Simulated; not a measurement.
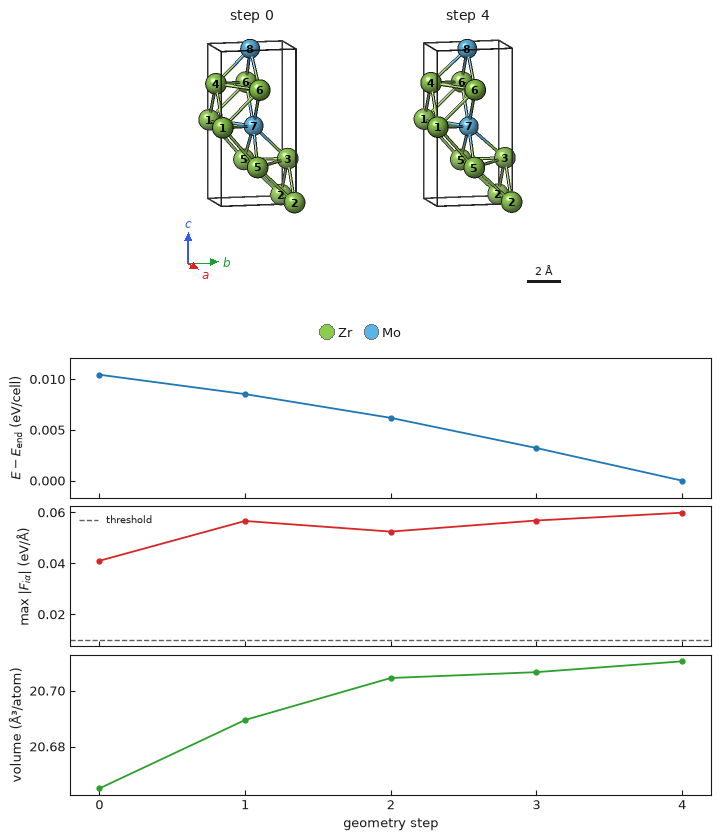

First and last geometry of a relaxation of crystalline Zr3Mo (built on the Cu3Au (L1_2)_221 type), with the history of the run. The picture is a ball-and-stick view of the cell of the calculation, seen slightly off an axis.

Case: the structure that the rattled Cu3Au (L1_2) type (Pm-3m, No. 221) fell into.

All numbers below come from DFT PBE, scalar-relativistic, plane waves, PAW.

Input file:
```yaml
crystal:
  lattice:
    - [3.5308395033, 0.0, 0.0]
    - [0.0, 4.8004989131, 0.0]
    - [0.0, 0.0, 9.7534982806]
  atoms:
    - { symbol: Zr, position: [0.0, 0.0192502728, 0.5070080092] }
    - { symbol: Zr, position: [0.0, 0.9807497272, 0.0070080092] }
    - { symbol: Zr, position: [0.5, 0.9799096291, 0.2656893661] }
    - { symbol: Zr, position: [0.5, 0.0200903709, 0.7656893661] }
    - { symbol: Zr, position: [0.0, 0.4855945901, 0.2426314269] }
    - { symbol: Zr, position: [0.0, 0.5144054099, 0.7426314269] }
    - { symbol: Mo, position: [0.5, 0.5228251438, 0.4846952151] }
    - { symbol: Mo, position: [0.5, 0.4771748562, 0.9846952151] }
basis:
  ecutwfc: 420
kpoints:
  mp_grid: { grid: [10, 8, 4] }
hamiltonian:
  xc: pbe
scf:
  occupations: { method: gaussian, width: 0.1 }
output:
  forces: true
  stress: true
  eigenvalues: true
relax:
  adjacent_minimum: "off"
  f_tol: 0.01
  max_steps: 80
  cell: { stress_tol: 0.05 }
```

Run as
```bash
dft run input.yaml --threads 1 --pin off --max-ram 2560MiB --backend cpu --events-out ev --progress --plain --runs-dir out
```

> What do the curves and the structures tell?

The run was cut off at its time limit before the relaxation converged, so the last structure is only a point on the way. After 4 geometry steps the energy has fallen by 10.4 meV per cell of the calculation. The largest force component goes from 0.041 to 0.06 eV/Å. Pressure: 0.04 GPa at the start and −0.07 GPa at the end. The largest moves relative to the cell, 0.078 Å, are those of Mo7 and Mo8. Mo7 goes along [0 −3 −1]. By element the largest moves are Mo 0.078 Å, Zr 0.067 Å. The volume changes by +0.2 %, with a 3.531 → 3.508 Å (−0.7 %), b 4.800 → 4.823 Å (+0.5 %), c 9.753 → 9.793 Å (+0.4 %). Some distances before and after: Zr3–Mo7 3.370 → 3.241 Å, Zr1–Zr5 3.415 → 3.522 Å, Zr3–Mo7 (another image) 3.062 → 3.107 Å, Zr5–Mo7 2.953 → 2.925 Å. The space group stays Pmc2_1 (No. 26).

```tsv
step	E − E(0), meV/atom	largest force component, eV/Å	pressure, GPa	volume, Å³/atom
0	0.00	0.0410	0.04	20.665
1	-0.24	0.0566	-0.02	20.690
2	-0.53	0.0525	-0.07	20.705
3	-0.90	0.0568	-0.06	20.707
4	-1.30	0.0599	-0.07	20.711
```

Time and hardware: the PBE cell relaxation behind this (8 atoms in its input) was stopped at its time limit after 10 min of wall time on one thread of Arm Neoverse V1, with a peak memory of 0.83 GiB. The host was shared, and the program was a development build.
